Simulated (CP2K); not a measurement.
# GFN0-xTB run of C4H10S (SMILES CCCCS)

Aim: the energy change on altering one bond length of C4H10S at GFN0-xTB, from 2 runs. 

The calculation is run with CP2K 2026.2.

4 further runs of the same task are left out: 1 that didn't finish, 3 set aside as unsound or not needed.

## (1) The system as given

The species is C4H10S (15 atoms), meant as a singlet with charge 0. As SMILES, `CCCCS`. The shape is that of a PBE0-D4/def2-TZVP optimisation. This is one conformer, not always the lowest.

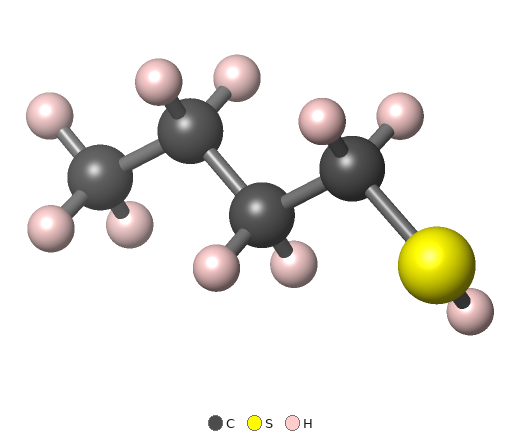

Viewed from a chosen angle; carbon dark grey, sulfur yellow, hydrogen pink.

## (2) A single-point energy at GFN0-xTB

Input file job.inp:

```
&GLOBAL
  PROJECT job
  RUN_TYPE ENERGY
  PRINT_LEVEL MEDIUM
&END GLOBAL

&FORCE_EVAL
  METHOD QS
  &DFT
    CHARGE 0
    MULTIPLICITY 1
    &QS
      METHOD XTB
      EPS_DEFAULT 1.0E-10
      &XTB
        GFN_TYPE 0
        CHECK_ATOMIC_CHARGES F
      &END XTB
    &END QS
    &POISSON
      PERIODIC NONE
      POISSON_SOLVER ANALYTIC
    &END POISSON
    &SCF
      SCF_GUESS ATOMIC
      EPS_SCF 1.0E-06
      MAX_SCF 150
      ADDED_MOS 2
      &DIAGONALIZATION
        ALGORITHM STANDARD
      &END DIAGONALIZATION
      &MIXING
        METHOD DIRECT_P_MIXING
        ALPHA 0.4
      &END MIXING
      &SMEAR ON
        METHOD FERMI_DIRAC
        ELECTRONIC_TEMPERATURE [K] 300
      &END SMEAR
    &END SCF
    ! extra output
    &PRINT
      &MOMENTS
        PERIODIC F
        REFERENCE COM
        MAX_MOMENT 1
      &END MOMENTS
      &MO ON
        ENERGIES T
        OCCUPATION_NUMBERS T
        NDIGITS 6
        &EACH
          QS_SCF 0
        &END EACH
        ADD_LAST NUMERIC
      &END MO
      &HIRSHFELD OFF
      &END HIRSHFELD
    &END PRINT
  &END DFT
  ! atoms, cell and kinds
  &SUBSYS
    &CELL
      ABC [angstrom] 18.1 13.9 14.7
      PERIODIC NONE
    &END CELL
    &COORD
      UNIT bohr
      C     -4.1148786     0.0651956     0.2759000
      C     -1.6064562     0.0292908    -1.1187179
      C      0.6504437     0.1751776     0.6559239
      C      3.1513073     0.1222653    -0.7402057
      S      5.9019926     0.4287789     1.2732975
      H     -4.2654898    -1.5323789     1.5775434
      H     -5.7094295    -0.0364717    -1.0304677
      H     -4.3221816     1.7942950     1.3880038
      H     -1.4698290    -1.6920608    -2.2629470
      H     -1.5285995     1.6117474    -2.4530535
      H      0.5810908    -1.4069011     1.9917713
      H      0.5470757     1.8974740     1.7975075
      H      3.2890683     1.7243751    -2.0388255
      H      3.3319651    -1.5886928    -1.8814113
      H      5.5221577    -1.6875254     2.6210501
    &END COORD
    &TOPOLOGY
      &CENTER_COORDINATES
      &END CENTER_COORDINATES
    &END TOPOLOGY
  &END SUBSYS
&END FORCE_EVAL
```

On the command line:

```
$ OMP_NUM_THREADS=1 cp2k.psmp -i job.inp > job.out 2>&1
```

The program printed:

```text
CP2K| version string:                                       CP2K version 2026.2
[...]
 GLOBAL| Method name                                                        CP2K
[...]
 GLOBAL| Run type                                                         ENERGY
[...]
                             - Atoms:                                         15
[...]
                             - Spherical basis functions:                     45
[...]
 Number of electrons:                                                         32
[...]
  Fermi energy:                                                -0.25219908877644
[...]
 TB_DIPOLE| Moment [Debye]         -1.06946265      -0.63061505      -0.35081056
 TB_DIPOLE| Derivative [a.u.]       0.00000000       0.00000000       0.00000000
[...]
 ENERGY| Total FORCE_EVAL ( QS ) energy [hartree]            -17.282722795059545
[...]
```

Run time: 0.22 s. Hardware: 1 thread of Arm Neoverse V2, shared host.

## (3) The distorted shape, same level

Input file qs.inp:

```
&GLOBAL
  PROJECT qs
  RUN_TYPE ENERGY
  PRINT_LEVEL MEDIUM
&END GLOBAL

&FORCE_EVAL
  METHOD Quickstep
  &DFT
    CHARGE 0
    MULTIPLICITY 1
    # Quickstep
    &QS
      METHOD XTB
      EPS_DEFAULT 1.0E-10
      &XTB
        GFN_TYPE 0
        CHECK_ATOMIC_CHARGES F
      &END XTB
    &END QS
    &POISSON
      PERIODIC NONE
      POISSON_SOLVER ANALYTIC
    &END POISSON
    # SCF settings
    &SCF
      SCF_GUESS ATOMIC
      EPS_SCF 1.0E-06
      MAX_SCF 150
      ADDED_MOS 2
      &DIAGONALIZATION
        ALGORITHM STANDARD
      &END DIAGONALIZATION
      &MIXING
        METHOD DIRECT_P_MIXING
        ALPHA 0.4
      &END MIXING
      &SMEAR ON
        METHOD FERMI_DIRAC
        ELECTRONIC_TEMPERATURE [K] 300
      &END SMEAR
    &END SCF
    &PRINT
      &MOMENTS
        PERIODIC F
        REFERENCE COM
        MAX_MOMENT 1
      &END MOMENTS
      &MO ON
        ENERGIES T
        OCCUPATION_NUMBERS T
        NDIGITS 6
        &EACH
          QS_SCF 0
        &END EACH
        ADD_LAST NUMERIC
      &END MO
      &HIRSHFELD OFF
      &END HIRSHFELD
    &END PRINT
  &END DFT
  # atoms, cell and kinds
  &SUBSYS
    &CELL
      ABC [angstrom] 18.1 13.9 14.7
      PERIODIC NONE
    &END CELL
    &COORD
      UNIT bohr
      C     -4.2743829     0.0550250     0.1452236
      C     -1.7659604     0.0191202    -1.2493943
      C      0.4909395     0.1650071     0.5252475
      C      2.9918031     0.1120948    -0.8708822
      S      5.7424884     0.4186084     1.1426210
      H     -4.4249940    -1.5425494     1.4468669
      H     -5.7094295    -0.0364717    -1.0304677
      H     -4.4816858     1.7841244     1.2573274
      H     -1.6293332    -1.7022313    -2.3936235
      H     -1.6881037     1.6015769    -2.5837299
      H      0.4215866    -1.4170716     1.8610949
      H      0.3875715     1.8873035     1.6668310
      H      3.1295641     1.7142046    -2.1695020
      H      3.1724609    -1.5988633    -2.0120878
      H      5.3626535    -1.6976959     2.4903737
    &END COORD
    &TOPOLOGY
      &CENTER_COORDINATES
      &END CENTER_COORDINATES
    &END TOPOLOGY
  &END SUBSYS
&END FORCE_EVAL
```

On the command line:

```
$ OMP_NUM_THREADS=1 cp2k.psmp -i qs.inp > qs.out 2>&1
```

The program printed:

```text
CP2K| version string:                                       CP2K version 2026.2
[...]
 GLOBAL| Method name                                                        CP2K
[...]
 GLOBAL| Run type                                                         ENERGY
[...]
                             - Atoms:                                         15
[...]
                             - Spherical basis functions:                     45
[...]
 Number of electrons:                                                         32
[...]
  Fermi energy:                                                -0.25214789611344
[...]
 TB_DIPOLE| Moment [Debye]         -1.19912645      -0.63691922      -0.42065648
 TB_DIPOLE| Derivative [a.u.]       0.00000000       0.00000000       0.00000000
[...]
 ENERGY| Total FORCE_EVAL ( QS ) energy [hartree]            -17.273606782574227
[...]
```

Run time: 0.2 s. Hardware: 1 thread of Arm Neoverse V2, shared host.

## (4) Outcome

Level: GFN0-xTB.

| quantity | value |
| --- | --- |
| first shape: total energy | -17.28272 Eh |
| first shape: dipole moment (from atomic charges alone) | 1.29 D |
| first shape: HOMO energy | -10.95 eV |
| first shape: LUMO energy | -5.98 eV |
| first shape: HOMO–LUMO gap | 4.97 eV |
| first shape: dispersion energy | -10.62 kJ/mol |
| distorted shape: total energy | -17.27361 Eh |
| distorted shape: dipole moment (from atomic charges alone) | 1.42 D |
| distorted shape: HOMO energy | -10.95 eV |
| distorted shape: LUMO energy | -5.98 eV |
| distorted shape: HOMO–LUMO gap | 4.97 eV |
| distorted shape: dispersion energy | -10.61 kJ/mol |
| energy change with the C1–H7 bond shortened from 1.092 to 0.983 Å | 0.248 eV |

What this shows: With the C1–H7 bond shortened from 1.092 to 0.983 Å the energy rises by 0.25 eV (5.7 kcal/mol). The first shape isn't relaxed at this level, so the change isn't measured from a minimum. The dipole (first shape) comes from point charges on the atoms alone, without atomic dipoles, so it is partial. The dipole (distorted shape) comes from point charges on the atoms alone, without atomic dipoles, so it is partial.
